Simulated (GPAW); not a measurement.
# Ag chain with one Pd atom in line: one junction, four ways to compute it

The conductance of an Ag chain with one Pd atom in line at zero bias, for electrons of each energy, on one geometry (GPAW), by PBE and DZP basis; PBE and SZP basis; PBE and SZ basis; LDA and DZP basis. SZ, SZP and DZP are atomic-orbital bases of growing size. The atoms stand where they were built, without relaxation. Both spins are treated alike.

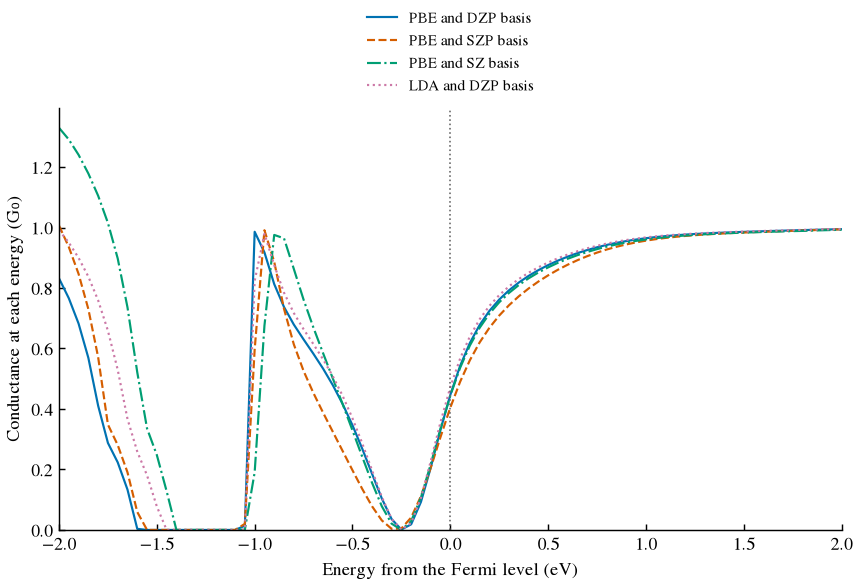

| run | conductance at the Fermi level (G₀ = 2e²/h) |
| --- | --- |
| PBE and DZP basis | 0.446 |
| PBE and SZP basis | 0.404 |
| PBE and SZ basis | 0.444 |
| LDA and DZP basis | 0.472 |

At the Fermi level the conductances lie within 17 % of each other. The largest difference from the first one anywhere in the window is 0.80 G₀. Peaks and dips narrower than the step between energies can be missed or misdrawn.

Wall times in the study that this comes from, which may hold more runs than are used here (GPAW, transmission, Ag12Pd, 13 atoms, k-mesh 1×1×3, transverse mesh 1×1), all on 1 thread of Arm Neoverse N1, shared host:

| level | basis | wall time |
| --- | --- | --- |
| PBE, LCAO | dzp | 2.9 min |
| PBE, LCAO | szp(dzp) | 1.7 min |
| PBE, LCAO | sz(dzp) | 84 s |
| LDA, LCAO | dzp | 2.6 min |
